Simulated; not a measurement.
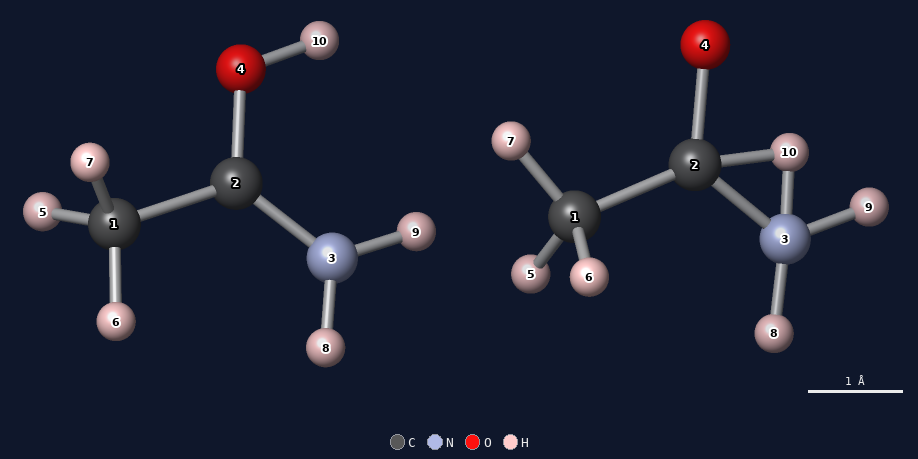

Two geometries of C₂H₆NO (charge +1), drawn at one scale. One is the start of a relaxation, the other its converged end. The picture is a ball-and-stick view, seen at a tilt.

All numbers below come from RKS BHLYP-D4/def2-SVP. (no spin polarisation; force threshold 0.02 eV/Å; at most 50 steps)

### Which one is relaxed?

The left one is the relaxed one. The run was meant to prepare an end point of a later path (hydrogen shift) calculation, from a guessed geometry; whether the relaxed structure still is that end point isn't judged here. The largest move after the best rigid fit is that of H10, 1.28 Å. By element the largest moves are H 1.28 Å, O 0.55 Å, N 0.33 Å, C 0.21 Å. Some distances before and after: N3–H10 0.923 → 2.425 Å, C2–H10 1.090 → 1.921 Å, O4–H10 1.509 → 0.963 Å, C2–N3 1.307 → 1.298 Å. New bonds form: O4–H10 (1.51 → 0.96 Å). Bonds break: C2–H10 (1.09 → 1.92 Å), N3–H10 (0.92 → 2.42 Å). Among the angles between lasting bonds that change: H5–C1–H6 107.2° → 110.2°, C2–C1–H5 110.7° → 108.4°, H5–C1–H7 109.2° → 107.2°. Among other motions, groups turn about C1–C2 by about 60°. After 21 accepted moves (24 points after the start) the energy has fallen by 8.251 eV. Largest force component: 12 eV/Å at the start, 0.011 eV/Å at the end. The line search rejected the trial steps at points 12, 13, 16 of the run, counted from 0. Cost: 24 s on 2 threads of Intel(R) Xeon(R) 6975P-C (Granite Rapids), on a shared host, peak memory 0.19 GiB.
